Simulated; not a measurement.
# 79TiO₂–21SiO₂ (mol %) glass: distribution of bond angles

A 79TiO₂–21SiO₂ (mol %) glass at 3.07 g/cm³. 99 atoms were held at 4000 K as a melt, then quenched to 300 K at 50 K/ps, with the pair potential of Pedone and co-workers (2006). After that the atoms were relaxed with revPBE in the fixed cell.

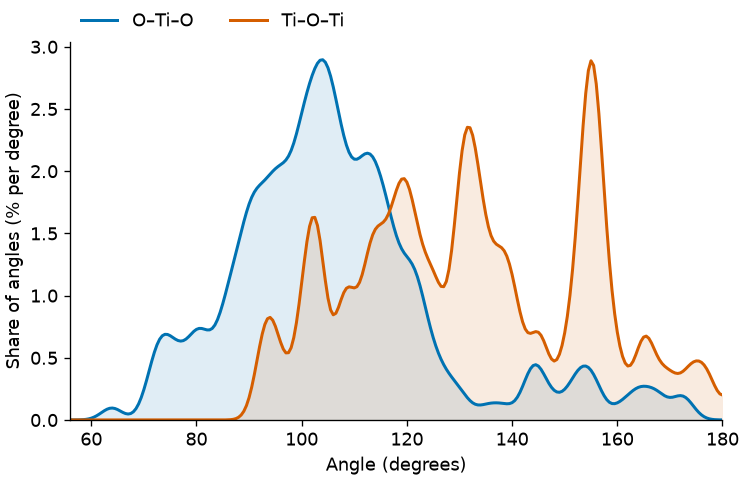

The O–Ti–O angles average 107.1° with a standard deviation of 20.5°; 14 of the 26 Ti atoms have four neighbours, 11 five and 1 six, counted to 2.5 Å. The Ti–O–Ti angles average 131.6° with a standard deviation of 21.6°. The curves are smoothed by 2°.

Unless a measurement is named, the values are calculated.

Cost of the run (relaxation of atoms, revPBE, Ti26Si7O66, 99 atoms, k-mesh 1×1×1, cutoff 420 eV): 2.9 min of wall time on 4 threads of Arm Neoverse V2, shared host.
